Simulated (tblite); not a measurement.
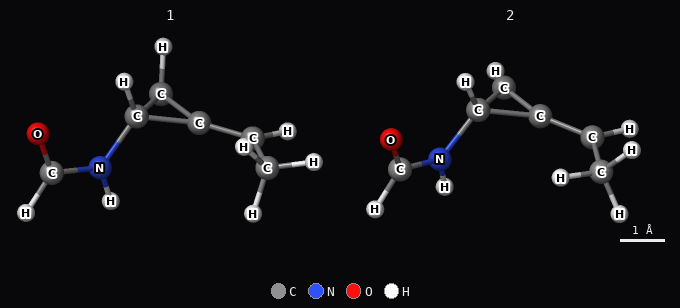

Two geometries of C6H8NO (multiplicity 2), drawn at one scale. One is the start of a relaxation, the other its converged end. Style: ball-and-stick. Shown from a free direction.

All numbers below come from tblite 0.8.0, GFN2-xTB geometry optimisation, gas phase. 

**Which of the two is the end point?**

Structure 2 is the relaxed one. An H atom moves most after the best rigid fit: 0.99 Å. By element the largest moves are H 0.99 Å, O 0.43 Å, C 0.25 Å, N 0.20 Å. Near-neighbour distances that change, for instance: C–C 1.515 → 1.359 Å, C–N 1.424 → 1.344 Å, C–O 1.270 → 1.206 Å, C–C 1.529 → 1.475 Å. Bond angles that change, for instance: C–C–H 115.6° → 148.9°, C–C–H 112.5° → 145.4°, C–C–C 154.8° → 145.0°. Among other motions, torsion angles change about C–C by about 40°. After 107 geometry steps the energy has fallen by 120.0 kJ/mol. The run took 0.48 s on 1 thread of Arm Neoverse V2 (shared host).
